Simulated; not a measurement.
# States layer by layer in 1T-BiTeI under honeycomb PbTe

The density of states of 1T-BiTeI under honeycomb PbTe, projected onto the atoms of each layer (PBE-D3(BJ), 12 × 12 k-points in the plane). Symbols along the top name the layers, the dashed line is the valence edge. The brightest or darkest 1 % of values share one colour.

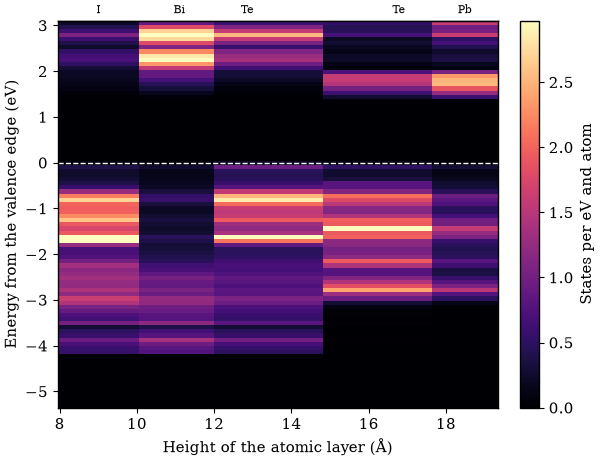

The lower sheet, 1T-BiTeI, has hardly any states from −0.1 to 1.8 eV, the upper one, honeycomb PbTe, from −0.1 to 1.4 eV. One pair of edges nearly coincides, so the kind of alignment isn't certain. Only some of the empty bands were computed, so the map stops below the last of them and may lack states near its top. Spin–orbit coupling is left out. Both sheets share one cell in the plane, so at least one of them is strained.

Cost of the run (SCF, bands and DOS, PBE-D3(BJ), BiTe2PbI, 5 atoms, k-mesh 12×12×1, cutoff 420 eV): 64 s of wall time on 4 threads of Arm Neoverse N1, shared host.
